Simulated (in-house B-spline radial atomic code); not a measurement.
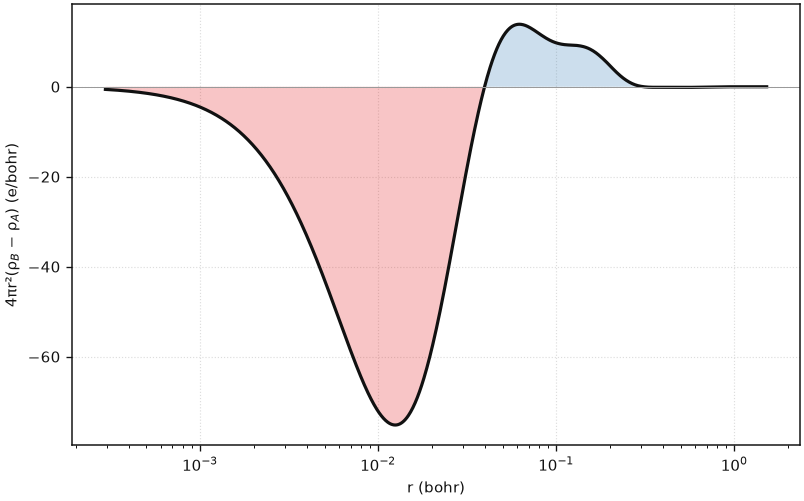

The Er⁴⁰⁺ ion was computed in two configurations: 2s2 2p6 3s2 3p6 3d10 4s2; [He] 2s2 2p5 3s2 3p6 3d9 4s2 (2p1/2: 1, 2p3/2: 4, 3d3/2: 3, 3d5/2: 6). Computed with an in-house B-spline radial code: Dirac-Hartree-Fock, average of configuration, Fermi nucleus, basis-set limit.

The plot shows the radial density of run B less that of run A; on the logarithmic r axis, areas aren't charges.

Assign A and B and describe the change of the density.

A is [He] 2s2 2p5 3s2 3p6 3d9 4s2 (2p1/2: 1, 2p3/2: 4, 3d3/2: 3, 3d5/2: 6); B is 2s2 2p6 3s2 3p6 3d10 4s2. B holds 1.6 electrons more than A where the difference is positive (most at r = 0.062 bohr) and 1.6 electrons fewer where it is negative (most at r = 0.012 bohr), with no net change. The energy of B less that of A is 105.9 keV.

Of two timed runs behind this, the shorter needed 0.25 s of wall time and the longer 0.28 s, on one thread (processor not recorded).
